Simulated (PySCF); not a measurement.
# Excited-state calculation, with input and output: CH₈Ge₃O

- system: CH₈Ge₃O, SMILES O=[CH][GeH2][GeH2][GeH3]
- method: TDDFT PBE0/6-311G**, vertical, gas phase, core orbitals frozen in the response (PySCF 2.14.0)

The geometry comes from this level: GFN2-xTB. It belongs to a series of runs on one base structure; here: PBE0/6-311G**; 12 states; grid level 1; damp 0.2.

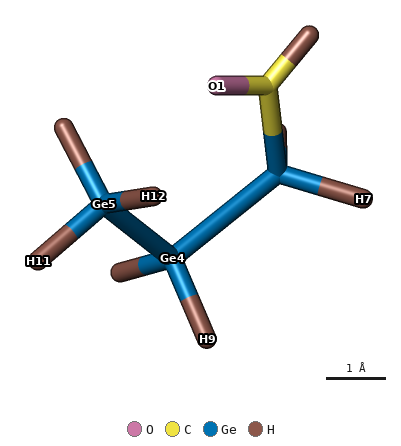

Figure 1. The input geometry (stick view, seen at a tilt; atoms are numbered from 1 in the order of the input). Sticks mark near contacts.

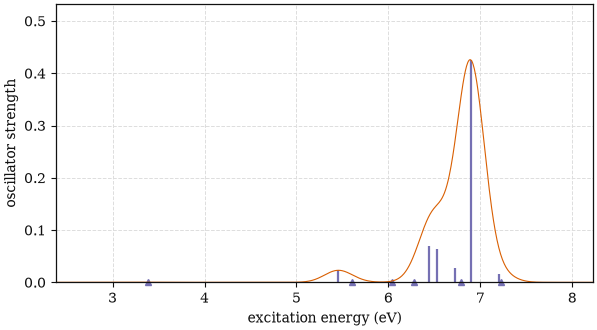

Figure 2. Computed excitations as sticks (degenerate states added up, dark ones marked on the axis), with a Gaussian envelope of 0.35 eV full width at half maximum, scaled to the tallest. Of the 12 states the lowest lies at 3.39 eV (f = 0.000); the strongest line is at 6.90 eV, or 180 nm (f = 0.426).

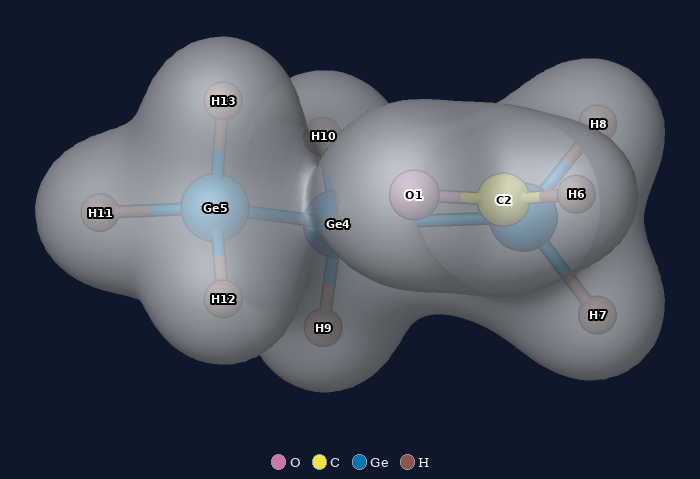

Figure 3. Isosurface of the electron density at 0.1 e/Å³ (grey), seen from the side. At this value the surface is in one piece. On the grid the lowest density along these lines, outside the cores, is 2.8 e/Å³ (C–O, 1.21 Å), 0.81 e/Å³ (C–Ge, 2.00 Å), 0.58 e/Å³ (Ge–Ge, 2.38 Å) and 1.8 e/Å³ (C–H, 1.11 Å).

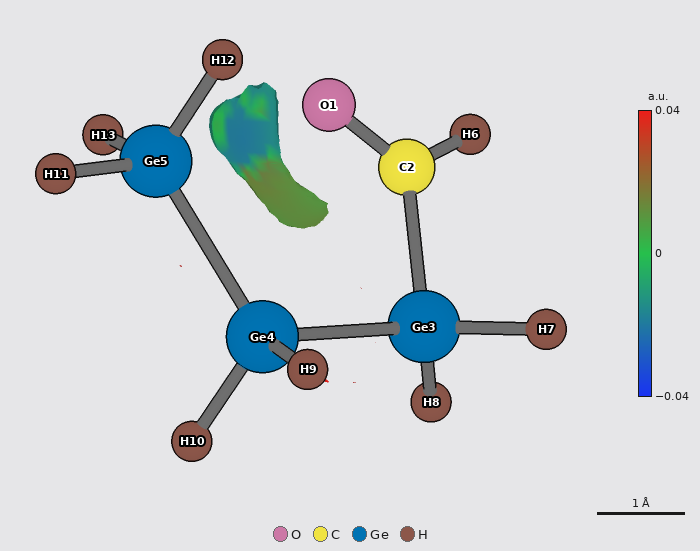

Figure 4. Non-covalent interaction (NCI) plot: the surface where the reduced density gradient is 0.4, for densities under 0.05 a.u., coloured by sign(λ₂)ρ; seen at a tilt.

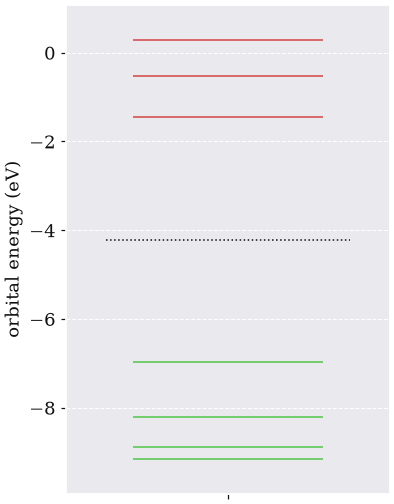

Figure 5. Orbital energies near the frontier; the dotted line parts filled from empty levels, and levels within 0.02 eV of each other stand side by side. Highest filled −6.98 eV, lowest empty −1.45 eV, 5.53 eV apart.

The input and output of the run follow.

### Input file
```
{"job": {"kind": "uv", "xc": "PBE0", "basis": "6-311G**", "nstates": 12, "ntriplets": 2, "tda": false, "scf": {"damp": 0.2}, "grid": 1}, "charge": 0, "multiplicity": 1}
O     -0.790017     1.498996     0.888081
C     -1.721637     0.741485     0.771523
Ge    -1.521469    -1.047043    -0.097035
Ge     0.807302    -1.028156    -0.674479
Ge     1.833984     1.014438     0.001001
H     -2.713134     1.055673     1.158739
H     -2.593840    -1.053601    -1.164705
H     -2.070841    -2.016958     0.926780
H      0.913625    -1.304859    -2.158837
H      1.444483    -2.259888    -0.067796
H      3.294972     0.957585    -0.394573
H      1.282720     2.219500    -0.684476
H      1.829463     1.223315     1.478050
```

The first line tells a small driver script what to run in PySCF; the rest is the geometry in Å.

Command:
```bash
OMP_NUM_THREADS=1 python <driver script> task.json out
```

### Log
```
final grid: 52384 points
cycle   1  E = -6347.8870705304  dE = -5.292e+00  |g| = 2.745e+00  |ddm| = 2.846e+00
cycle   2  E = -6347.3494972449  dE =  5.376e-01  |g| = 2.485e+00  |ddm| = 2.055e+00
cycle   3  E = -6347.8652618298  dE = -5.158e-01  |g| = 1.211e+00  |ddm| = 2.135e+00
cycle   4  E = -6348.1055420053  dE = -2.403e-01  |g| = 3.748e-01  |ddm| = 7.932e-01
cycle   5  E = -6348.1204980046  dE = -1.496e-02  |g| = 8.207e-02  |ddm| = 2.160e-01
cycle   6  E = -6348.1215196506  dE = -1.022e-03  |g| = 1.223e-02  |ddm| = 5.319e-02
cycle   7  E = -6348.1215526531  dE = -3.300e-05  |g| = 3.958e-03  |ddm| = 1.041e-02
cycle   8  E = -6348.1215552988  dE = -2.646e-06  |g| = 8.406e-04  |ddm| = 3.491e-03
cycle   9  E = -6348.1215553954  dE = -9.659e-08  |g| = 1.942e-04  |ddm| = 7.030e-04
cycle  10  E = -6348.1215554033  dE = -7.911e-09  |g| = 4.135e-05  |ddm| = 1.882e-04
cycle  11  E = -6348.1215554037  dE = -4.457e-10  |g| = 1.613e-05  |ddm| = 6.982e-05
converged SCF energy = -6348.1215554037

Static polarisability (au): isotropic 106.942, principal 81.152 105.891 133.783

Singlet excitations
state   eV       nm        f      main configurations
  1   3.3887    365.9   0.00026   H->L 0.96
  2   5.4495    227.5   0.02305   H->L+1 0.98
  3   5.6084    221.1   0.00181   H-1->L 0.93
  4   6.0354    205.4   0.00007   H->L+2 0.95
  5   6.2778    197.5   0.00224   H-2->L 0.91
  6   6.4463    192.3   0.07016   H->L+3 0.81, H-1->L+1 0.09
  7   6.5293    189.9   0.06286   H->L+4 0.79, H-1->L+1 0.16
  8   6.7214    184.5   0.02684   H-3->L 0.72, H->L+4 0.09, H->L+3 0.09
  9   6.7905    182.6   0.00014   H-4->L 0.92
 10   6.8966    179.8   0.42598   H-1->L+1 0.56, H-3->L 0.20
 11   7.2055    172.1   0.01593   H-5->L 0.63, H->L+6 0.30
 12   7.2216    171.7   0.00054   H-1->L+2 0.83, H->L+5 0.08

Triplet excitations (Tamm-Dancoff, eV): 2.7015 5.0167
```

### Key numbers

- outcome: converged
- total energy: −6348.121555 hartree
- HOMO: −6.98 eV
- LUMO: −1.45 eV
- dipole moment: 1.89 D
- mean polarisability: 106.94 a.u.
- lowest singlet excitation: 3.39 eV
- hardware: 1 CPU thread, shared host
- wall time: 2.5 min
- peak memory: 0.9 GiB

Settings chosen away from the usual ones: PBE0/6-311G**; 12 states; grid level 1; damp 0.2. Spin–orbit coupling is left out, which matters for the heavy atoms.
